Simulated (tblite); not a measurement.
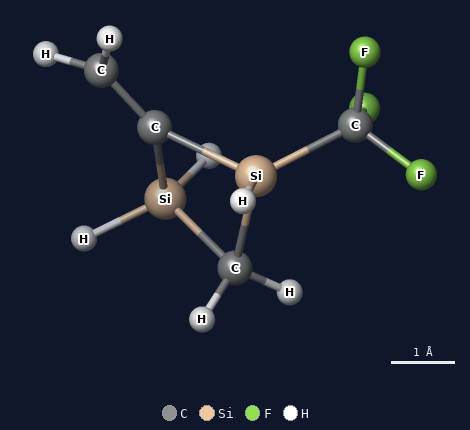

*The starting structure (ball-and-stick view, seen at a tilt).*

Bond lengths as drawn: C–C 1.32 Å, C–F 1.35 to 1.37 Å, C–H 1.08 to 1.10 Å, C–Si 1.82 to 1.92 Å and H–Si 1.48 to 1.50 Å.

**Geometry relaxation, with input and output: C4H7F3Si2 (part 1 of 2)**

System: C4H7F3Si2, SMILES C=C1[SiH2]C[Si@H]1C(F)(F)F.
Method: GFN2-xTB geometry optimisation, gas phase (tblite 0.8.0).

It belongs to a series of runs on one base structure; here: ring closed by a new Si-C bond.

### Input file
```
{"job": {"kind": "relax", "xc": "GFN2-xTB", "basis": "xTB"}, "charge": 0, "multiplicity": 1}
C     -1.812400     1.243500    -1.257200
C     -1.072400     0.487500    -0.467700
Si    -1.260200    -1.182100     0.427000
C      0.103200    -0.628000     1.607300
Si     0.685600     0.621700     0.302200
C      2.114300     0.012800    -0.652700
F      1.922800    -1.242400    -1.120300
F      3.246800    -0.019700     0.118100
F      2.401900     0.792500    -1.721200
H     -1.460200     2.196000    -1.630300
H     -2.824800     0.934400    -1.546000
H     -0.875400    -2.303700    -0.454500
H     -2.597900    -1.322200     1.081300
H     -0.261400    -0.157500     2.522800
H      0.833600    -1.398100     1.862300
H      0.849000     1.974200     0.917600
```

The first line tells a small driver script what to run in tblite; the rest is the geometry in Å.

Run on 1 CPU thread, shared host.

Run as:
```bash
OMP_NUM_THREADS=1 python <driver script> task.json out
```

### The program's output
```
step      E/eV     max force
  0    -808.19304    4.112
  1    -808.43249    1.283
  2    -808.49733    0.789
  3    -808.53883    0.845
  4    -808.56591    0.587
  5    -808.58601    0.362
  6    -808.59896    0.248
  7    -808.61164    0.328
  8    -808.62315    0.361
  9    -808.63340    0.296
 10    -808.64229    0.196
 11    -808.65029    0.178
 12    -808.65674    0.182
 13    -808.66030    0.110
 14    -808.66172    0.079
 15    -808.66252    0.077
 16    -808.66335    0.084
 17    -808.66439    0.086
 18    -808.66553    0.081
 19    -808.66657    0.082
 20    -808.66742    0.067
 21    -808.66807    0.054
 22    -808.66858    0.061
 23    -808.66901    0.050
 24    -808.66945    0.057
 25    -808.66995    0.069
 26    -808.67056    0.068
 27    -808.67123    0.081
 28    -808.67189    0.065
 29    -808.67246    0.052
 30    -808.67297    0.051
 31    -808.67347    0.060
 32    -808.67403    0.062
 33    -808.67463    0.065
 34    -808.67521    0.062
 35    -808.67571    0.058
 36    -808.67621    0.065
 37    -808.67686    0.065
 38    -808.67771    0.097
 39    -808.67855    0.086
 40    -808.67911    0.050
 41    -808.67942    0.044
 42    -808.67969    0.042
 43    -808.68004    0.060
 44    -808.68043    0.053
 45    -808.68079    0.047
 46    -808.68113    0.046
 47    -808.68154    0.064
 48    -808.68203    0.071
 49    -808.68248    0.049
 50    -808.68278    0.044
 51    -808.68300    0.048
 52    -808.68328    0.048
 53    -808.68368    0.064
 54    -808.68418    0.076
 55    -808.68461    0.059
 56    -808.68487    0.034
 57    -808.68502    0.028
 58    -808.68514    0.029
 59    -808.68526    0.030
 60    -808.68536    0.031
 61    -808.68546    0.027
 62    -808.68557    0.027
 63    -808.68569    0.027
 64    -808.68586    0.036
 65    -808.68600    0.035
 66    -808.68609    0.020
 67    -808.68616    0.021
 68    -808.68624    0.023
 69    -808.68640    0.044
 70    -808.68666    0.060
 71    -808.68699    0.054
 72    -808.68723    0.026
 73    -808.68735    0.020
 74    -808.68742    0.019
 75    -808.68749    0.023
 76    -808.68757    0.025
 77    -808.68767    0.031
 78    -808.68779    0.032
 79    -808.68791    0.028
 80    -808.68804    0.027
 81    -808.68814    0.024
 82    -808.68820    0.022
 83    -808.68823    0.016
 84    -808.68827    0.015
 85    -808.68832    0.018
 86    -808.68840    0.025
 87    -808.68850    0.030
 88    -808.68860    0.027
 89    -808.68868    0.018
 90    -808.68873    0.016
 91    -808.68876    0.013
 92    -808.68879    0.014
 93    -808.68883    0.013
 94    -808.68888    0.016
 95    -808.68893    0.014
 96    -808.68897    0.013
 97    -808.68899    0.015
 98    -808.68902    0.015
 99    -808.68908    0.021
100    -808.68915    0.023
101    -808.68921    0.017
102    -808.68926    0.016
103    -808.68929    0.013
104    -808.68933    0.013
105    -808.68938    0.014
106    -808.68941    0.014
107    -808.68944    0.013
108    -808.68947    0.015
109    -808.68949    0.013
110    -808.68950    0.009
```

### Trajectory as extended XYZ (Å, eV, eV/Å), 14 of the 111 frames kept, from step=0 to step=110
```
16
Properties=species:S:1:pos:R:3:forces:R:3 step=0 energy=-808.19304
C    -1.8124    1.2435   -1.2572   -0.3610  -0.1050  -0.0740
C    -1.0724    0.4875   -0.4677    0.9310  -0.5270  -0.1400
Si   -1.2602   -1.1821    0.4270   -1.5710  -0.5340  -0.1210
C     0.1032   -0.6280    1.6073    0.6870  -0.2620   0.0970
Si    0.6856    0.6217    0.3022   -2.7590   2.2890   2.0140
C     2.1143    0.0128   -0.6527    1.9690  -0.5570  -1.0150
F     1.9228   -1.2424   -1.1203    0.2750   0.2620   0.0160
F     3.2468   -0.0197    0.1181   -0.4230  -0.1010  -0.5650
F     2.4019    0.7925   -1.7212    0.1330  -0.3350   0.1860
H    -1.4602    2.1960   -1.6303   -0.1230  -0.0760  -0.0680
H    -2.8248    0.9344   -1.5460    0.4600   0.2730   0.1620
H    -0.8754   -2.3037   -0.4545   -0.1200   0.1880   0.2410
H    -2.5979   -1.3222    1.0813    0.4680  -0.1070  -0.2580
H    -0.2614   -0.1575    2.5228    0.1790  -0.1610  -0.2560
H     0.8336   -1.3981    1.8623   -0.1890   0.1090   0.1990
H     0.8490    1.9742    0.9176    0.4450  -0.3570  -0.4180
16
Properties=species:S:1:pos:R:3:forces:R:3 step=8 energy=-808.62315
C    -1.7981    1.2184   -1.2528    0.0770  -0.0390   0.0500
C    -1.0301    0.4347   -0.5064    0.0220   0.1210   0.1090
Si   -1.3395   -1.2147    0.4252   -0.0400   0.0030  -0.0610
C     0.0933   -0.6492    1.5854    0.0750   0.1560   0.0080
Si    0.6292    0.7401    0.3844   -0.2070   0.1260   0.1090
C     2.1231    0.0395   -0.6549   -0.0070   0.0560   0.0600
F     1.9255   -1.2120   -1.1139   -0.1350  -0.0430   0.0150
F     3.2494   -0.0237    0.0844    0.1040   0.0410   0.0640
F     2.4316    0.7799   -1.7350    0.0100   0.1130  -0.0770
H    -1.4705    2.1820   -1.6214    0.0160  -0.0560   0.0400
H    -2.8034    0.9416   -1.5427    0.0940  -0.0730   0.0030
H    -0.9182   -2.3276   -0.4278   -0.1460  -0.0500   0.0940
H    -2.6458   -1.3696    1.0821    0.1280  -0.0360  -0.1140
H    -0.2655   -0.2187    2.5161   -0.0900  -0.0230   0.0310
H     0.8316   -1.3929    1.8710    0.0020  -0.0170  -0.1270
H     0.9796    2.0812    0.8948    0.0980  -0.2800  -0.2050
16
Properties=species:S:1:pos:R:3:forces:R:3 step=17 energy=-808.66439
C    -1.7854    1.2144   -1.2486    0.0390  -0.0420  -0.0130
C    -1.0223    0.4471   -0.4845    0.0080   0.0140   0.0150
Si   -1.3386   -1.2165    0.4194    0.0130   0.0390  -0.0480
C     0.0850   -0.6396    1.5894    0.0710   0.0470  -0.0020
Si    0.6257    0.7635    0.4087   -0.0670   0.0470   0.0280
C     2.1128    0.0673   -0.6413   -0.0120  -0.0180   0.0060
F     1.8796   -1.1833   -1.0914   -0.0030  -0.0180  -0.0270
F     3.2512   -0.0075    0.0817    0.0120  -0.0050   0.0230
F     2.4207    0.8042   -1.7277   -0.0490   0.0210  -0.0020
H    -1.4612    2.1811   -1.6092   -0.0500  -0.0300   0.0190
H    -2.7722    0.9002   -1.5597    0.0520   0.0240  -0.0350
H    -0.9897   -2.3771   -0.3949   -0.0050  -0.0230  -0.0040
H    -2.6448   -1.3946    1.0510   -0.0350   0.0300   0.0160
H    -0.2889   -0.2537    2.5345    0.0240  -0.0300   0.0040
H     0.8381   -1.3840    1.8272    0.0070  -0.0160   0.0220
H     1.0822    2.0874    0.8342   -0.0050  -0.0410  -0.0020
16
Properties=species:S:1:pos:R:3:forces:R:3 step=25 energy=-808.66995
C    -1.7736    1.2053   -1.2629   -0.0140   0.0140   0.0190
C    -1.0173    0.4524   -0.4784    0.0040   0.0070  -0.0250
Si   -1.3298   -1.2147    0.4195   -0.0010   0.0220  -0.0230
C     0.0974   -0.6441    1.5932    0.0160   0.0070   0.0220
Si    0.6223    0.7719    0.4242   -0.0510   0.0190   0.0430
C     2.0938    0.0648   -0.6337    0.0110   0.0050  -0.0280
F     1.8711   -1.1811   -1.1003   -0.0310  -0.0130   0.0040
F     3.2384   -0.0082    0.0802    0.0190   0.0010  -0.0070
F     2.3803    0.8198   -1.7137    0.0200   0.0220  -0.0300
H    -1.4743    2.1864   -1.6026    0.0400  -0.0180  -0.0070
H    -2.7464    0.8813   -1.6037    0.0210  -0.0410  -0.0070
H    -1.0102   -2.3906   -0.3848    0.0160  -0.0080  -0.0050
H    -2.6431   -1.3619    1.0448   -0.0330   0.0180   0.0330
H    -0.2732   -0.2762    2.5459   -0.0150  -0.0010   0.0140
H     0.8551   -1.3863    1.8251    0.0140  -0.0160  -0.0250
H     1.1022    2.0903    0.8357   -0.0160  -0.0190   0.0210
16
Properties=species:S:1:pos:R:3:forces:R:3 step=34 energy=-808.67521
C    -1.7510    1.1901   -1.2817    0.0090  -0.0090  -0.0230
C    -1.0071    0.4549   -0.4699   -0.0090  -0.0020  -0.0200
Si   -1.3338   -1.2098    0.4253    0.0440   0.0220   0.0230
C     0.1006   -0.6539    1.6007    0.0320  -0.0060   0.0150
Si    0.6172    0.7822    0.4522   -0.0410   0.0150   0.0440
C     2.0715    0.0828   -0.6382    0.0200  -0.0050  -0.0170
F     1.8242   -1.1586   -1.1066   -0.0230  -0.0160   0.0010
F     3.2285   -0.0086    0.0528    0.0220  -0.0020   0.0120
F     2.3506    0.8372   -1.7206   -0.0130   0.0340  -0.0120
H    -1.4567    2.1752   -1.6132    0.0110  -0.0160  -0.0320
H    -2.6968    0.8322   -1.6620   -0.0050   0.0250   0.0090
H    -1.0187   -2.3957   -0.3682   -0.0370   0.0120   0.0200
H    -2.6482   -1.2974    1.0644    0.0000  -0.0320  -0.0080
H    -0.2575   -0.3199    2.5711    0.0000   0.0200  -0.0200
H     0.8708   -1.3935    1.7978   -0.0030  -0.0390  -0.0090
H     1.0988    2.0916    0.8848   -0.0050  -0.0010   0.0180
16
Properties=species:S:1:pos:R:3:forces:R:3 step=42 energy=-808.67969
C    -1.7224    1.1745   -1.3123    0.0050  -0.0020   0.0050
C    -0.9985    0.4620   -0.4621   -0.0170   0.0000   0.0100
Si   -1.3326   -1.1986    0.4410    0.0020   0.0080   0.0050
C     0.1160   -0.6664    1.6084   -0.0170   0.0000  -0.0120
Si    0.6162    0.7925    0.4800   -0.0320  -0.0010   0.0270
C     2.0533    0.1064   -0.6397    0.0180  -0.0160  -0.0170
F     1.7705   -1.1281   -1.1088    0.0110  -0.0210  -0.0230
F     3.2256   -0.0104    0.0197    0.0160   0.0050   0.0200
F     2.3169    0.8634   -1.7240   -0.0180   0.0320  -0.0040
H    -1.4240    2.1513   -1.6651    0.0280  -0.0180  -0.0070
H    -2.6619    0.8099   -1.7028    0.0170  -0.0010   0.0070
H    -1.0532   -2.3992   -0.3427   -0.0110   0.0160  -0.0020
H    -2.6472   -1.2738    1.0799   -0.0140  -0.0130   0.0160
H    -0.2287   -0.3451    2.5880    0.0150  -0.0140  -0.0160
H     0.8779   -1.4229    1.7777   -0.0040   0.0380   0.0000
H     1.0845    2.0937    0.9513    0.0030  -0.0140  -0.0100
16
Properties=species:S:1:pos:R:3:forces:R:3 step=51 energy=-808.68300
C    -1.6885    1.1573   -1.3386   -0.0190   0.0000   0.0110
C    -1.0051    0.4672   -0.4387    0.0090  -0.0140  -0.0110
Si   -1.3518   -1.1908    0.4670    0.0160   0.0180  -0.0060
C     0.1187   -0.6769    1.6156   -0.0040  -0.0060   0.0010
Si    0.6097    0.7937    0.5029   -0.0120  -0.0140   0.0180
C     2.0357    0.1216   -0.6433    0.0090   0.0090  -0.0130
F     1.7542   -1.1037   -1.1373   -0.0070   0.0060  -0.0030
F     3.2206   -0.0031   -0.0082    0.0030   0.0180   0.0140
F     2.2722    0.9076   -1.7139    0.0110   0.0160  -0.0120
H    -1.3621    2.1151   -1.7183    0.0040  -0.0220   0.0070
H    -2.6216    0.7900   -1.7400   -0.0010   0.0120  -0.0240
H    -1.0954   -2.3874   -0.3314   -0.0060   0.0140   0.0010
H    -2.6619   -1.2665    1.1168    0.0080   0.0050   0.0180
H    -0.2065   -0.3743    2.6072    0.0170  -0.0110  -0.0010
H     0.8926   -1.4268    1.7541   -0.0340  -0.0210   0.0260
H     1.0816    2.0858    0.9947    0.0070  -0.0120  -0.0270
```

Cost: the GFN2-xTB geometry optimisation behind this (16 atoms in its input) took 3 s on one thread of Intel Xeon at 2.5 GHz, with a peak memory of 0.18 GiB. The machine was shared with other jobs, which can slow a run.
